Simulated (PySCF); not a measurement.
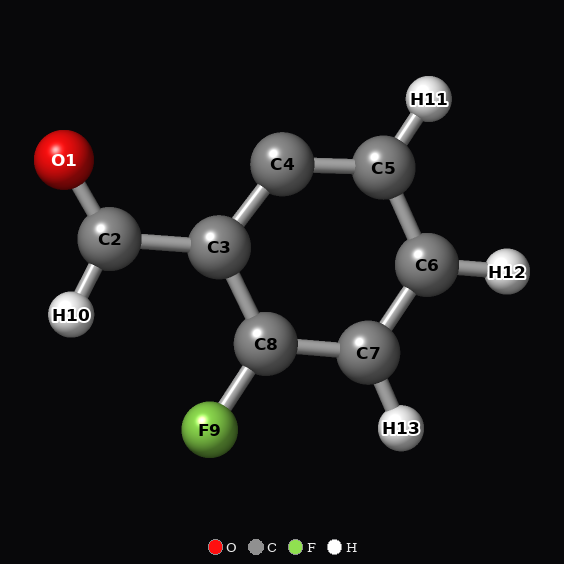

Charge 0, doublet. Computed geometry: GFN2-xTB optimisation. No frequency run is at hand to confirm it as a minimum. Level of theory: UKS B3LYP, pcH-1 on C F H O, non-relativistic (PySCF 2.14.0).

Give the isotropic hyperfine couplings (Fermi-contact term alone) of O1, C2, C3, C4, C5, C6, C7, C8, F9, H10, H11, H12, H13.

```csv
atom,isotope,a_iso (MHz)
O1,17O,−0.1
C2,13C,25.1
C3,13C,15.5
C4,13C,425.0
C5,13C,11.1
C6,13C,61.8
C7,13C,−7.1
C8,13C,67.1
F9,19F,43.7
H10,1H,0.2
H11,1H,57.5
H12,1H,19.6
H13,1H,2.6
```

Timing: the PySCF run behind this (13 atoms in its input) needed 63 s on one thread of Arm Neoverse V1, with a peak memory of 0.97 GiB. The host was shared with other jobs, which can slow a run.
